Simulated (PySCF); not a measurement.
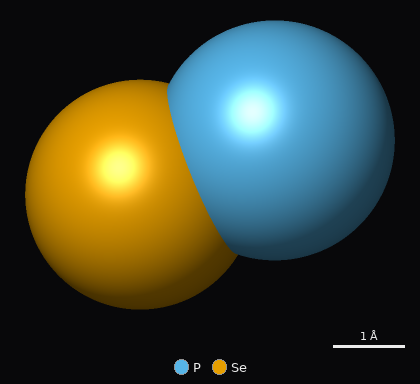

A diatomic species, drawn at its CCSD(T)/STO-3G (UHF) bond length. State: neutral, doublet. Singly occupied orbitals: π↑. Program: PySCF 2.14.0; non-relativistic.

Give the equilibrium distance and the harmonic wavenumber with CCSD(T)/STO-3G (UHF); PBE/STO-3G (UKS); TPSSh/STO-3G (UKS).

The species is PSe.

| level | r_e (Å) | ω_e (cm⁻¹) |
| --- | --- | --- |
| CCSD(T)/STO-3G (UHF) | 2.093 | 570 |
| PBE/STO-3G (UKS) | 2.067 | 618 |
| TPSSh/STO-3G (UKS) | 2.055 | 633 |

The run warned: fragment energies failed.
